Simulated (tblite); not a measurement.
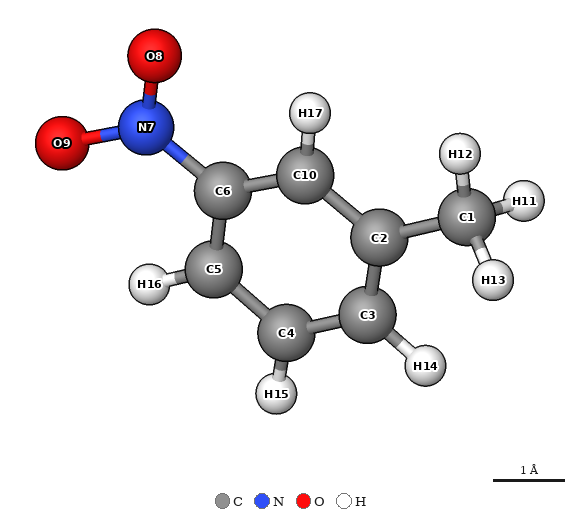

This is the input geometry for a relaxation of C7H7NO2. The picture is a ball-and-stick view, seen at a tilt.

All numbers below come from GFN2-xTB geometry optimisation, gas phase (tblite 0.8.0).

```xyz
17

C    -2.4026   -0.7073    0.2963
C    -1.0789   -0.0622    0.0758
C    -0.9157    1.2692   -0.2015
C     0.3133    1.8521   -0.4055
C     1.4217    1.0287   -0.2826
C     1.2985   -0.3149   -0.0029
N     2.4749   -1.1161    0.0974
O     2.3556   -2.3480    0.3721
O     3.7417   -0.5656   -0.0880
C     0.0535   -0.8583    0.1905
H    -2.9605   -0.6916   -0.6872
H    -2.3006   -1.7675    0.5615
H    -3.0453   -0.1156    0.9973
H    -1.8006    1.9271   -0.2943
H     0.4529    2.9005   -0.6234
H     2.3934    1.4988   -0.4324
H    -0.0084   -1.9172    0.4169
```

Predict the outcome.

After 31 geometry steps the energy has fallen by 24.0 kcal/mol. The atom that moves furthest after the best rigid fit is O9 (0.16 Å). By element the largest moves are O 0.16 Å, H 0.08 Å, C 0.05 Å, N 0.03 Å. Some distances before and after: N7–O9 1.394 → 1.213 Å, N7–O8 1.268 → 1.213 Å, C1–H11 1.131 → 1.090 Å, C1–H13 1.120 → 1.088 Å. Bond angles that change, for instance: H12–C1–H13 114.4° → 108.9°, C4–C5–H16 116.4° → 121.8°, O8–N7–O9 119.9° → 124.5°.

Final geometry:

```xyz
17

C    -2.4216   -0.6937    0.2607
C    -1.0628   -0.0948    0.0792
C    -0.9231    1.2617   -0.2082
C     0.3242    1.8342   -0.3920
C     1.4655    1.0602   -0.2931
C     1.3295   -0.2915   -0.0055
N     2.5078   -1.1141    0.1027
O     2.3546   -2.2892    0.3621
O     3.5845   -0.5838   -0.0723
C     0.0807   -0.8708    0.1814
H    -2.9681   -0.6713   -0.6817
H    -2.3527   -1.7248    0.5956
H    -2.9949   -0.1239    0.9896
H    -1.8091    1.8744   -0.2884
H     0.4070    2.8872   -0.6126
H     2.4502    1.4781   -0.4314
H     0.0215   -1.9257    0.4040
```

After the run, drawn alike:

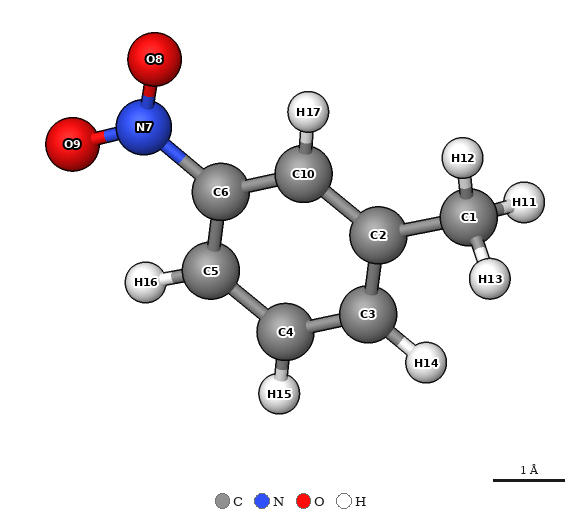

Run time: the GFN2-xTB geometry optimisation behind this (17 atoms in its input) took 0.17 s on one thread of AMD EPYC 9R45, with a peak memory of 0.18 GiB. The host was shared with other jobs, which can slow a run.
